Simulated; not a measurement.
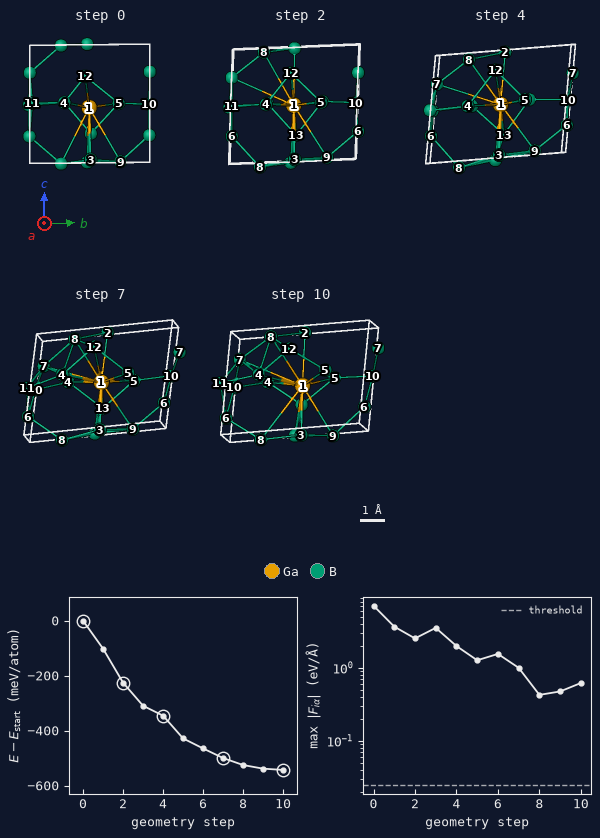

Frames of a relaxation of a crystal of GaB12 (a generated structure, set up in P1) (coarse preliminary run), marked on the history of the run. A ball-and-stick model of the cell of the calculation, seen along the a axis.

Computed with DFT PBE, scalar-relativistic, plane waves, PAW. Set-up: plane-wave cutoff 420 eV; k-point mesh 4 × 4 × 4; occupations gaussian; smearing width 0.2 eV; no spin polarisation; cell and atoms relaxed; force threshold 0.025 eV/Å; at most 60 steps.

> What happens along the run?

The run was cut off at its time limit before the relaxation converged, so the last structure is only a point on the way. The energy falls by 543 meV per atom in 10 geometry steps. Largest force component: 7.1 eV/Å at the start, 0.62 eV/Å at the end. Pressure: 3.89 GPa at the start and −3.21 GPa at the end. The largest move relative to the cell is that of B4, 0.52 Å roughly along [−2 −1 1]. Largest moves by element: B 0.52 Å, Ga 0.17 Å. The volume changes by −14.5 %, with a 5.006 → 4.371 Å (−12.7 %), b 5.056 → 5.867 Å (+16.1 %), c 4.980 → 4.381 Å (−12.0 %), α 89.5° → 80.0°, β 89.5° → 81.5°, γ 89.6° → 98.2°. Among the contacts that change: B4–B8 3.428 → 2.011 Å, B3–B5 3.187 → 1.884 Å, B4–B7 3.155 → 1.997 Å, B9–B11 3.088 → 1.937 Å. Among the angles between lasting bonds that change: B4–B11–B7 120.5° → 69.5°, B9–B7–B11 118.2° → 68.2°, B3–B12–B5 115.0° → 65.5°. The space group stays P1 (No. 1). Cost: 4.9 min on 1 thread of Intel(R) Xeon(R) Platinum 8259CL CPU @ 2.50GHz (Skylake/Cascade Lake), on a shared host, peak memory 0.48 GiB. From step 0 to 2: B12 moves most (0.23 Å), volume −5.0 %, energy −226 meV per atom. From step 2 to 4: B11 moves most (0.21 Å), volume −6.9 %, energy −120 meV per atom. From step 4 to 7: B4 moves most (0.38 Å), volume −4.4 %, energy −154 meV per atom. From step 7 to 10: B9 moves most (0.38 Å), volume +1.2 %, energy −43.3 meV per atom.

```json
{"step": "0", "E − E(0), meV/atom": "0.00", "largest force component, eV/Å": "7.0676", "pressure, GPa": "3.89", "volume, Å³/atom": "9.694"}
{"step": "1", "E − E(0), meV/atom": "-102.03", "largest force component, eV/Å": "3.6563", "pressure, GPa": "1.02", "volume, Å³/atom": "9.558"}
{"step": "2", "E − E(0), meV/atom": "-225.57", "largest force component, eV/Å": "2.5227", "pressure, GPa": "-1.19", "volume, Å³/atom": "9.211"}
{"step": "3", "E − E(0), meV/atom": "-309.74", "largest force component, eV/Å": "3.5157", "pressure, GPa": "-0.24", "volume, Å³/atom": "8.849"}
{"step": "4", "E − E(0), meV/atom": "-345.68", "largest force component, eV/Å": "1.9843", "pressure, GPa": "1.87", "volume, Å³/atom": "8.579"}
{"step": "5", "E − E(0), meV/atom": "-428.53", "largest force component, eV/Å": "1.2672", "pressure, GPa": "3.44", "volume, Å³/atom": "8.305"}
{"step": "6", "E − E(0), meV/atom": "-465.05", "largest force component, eV/Å": "1.5473", "pressure, GPa": "0.01", "volume, Å³/atom": "8.279"}
{"step": "7", "E − E(0), meV/atom": "-499.91", "largest force component, eV/Å": "0.9992", "pressure, GPa": "-0.85", "volume, Å³/atom": "8.198"}
{"step": "8", "E − E(0), meV/atom": "-525.35", "largest force component, eV/Å": "0.4259", "pressure, GPa": "0.33", "volume, Å³/atom": "8.154"}
{"step": "9", "E − E(0), meV/atom": "-538.54", "largest force component, eV/Å": "0.4745", "pressure, GPa": "-1.16", "volume, Å³/atom": "8.168"}
{"step": "10", "E − E(0), meV/atom": "-543.23", "largest force component, eV/Å": "0.6191", "pressure, GPa": "-3.21", "volume, Å³/atom": "8.293"}
```
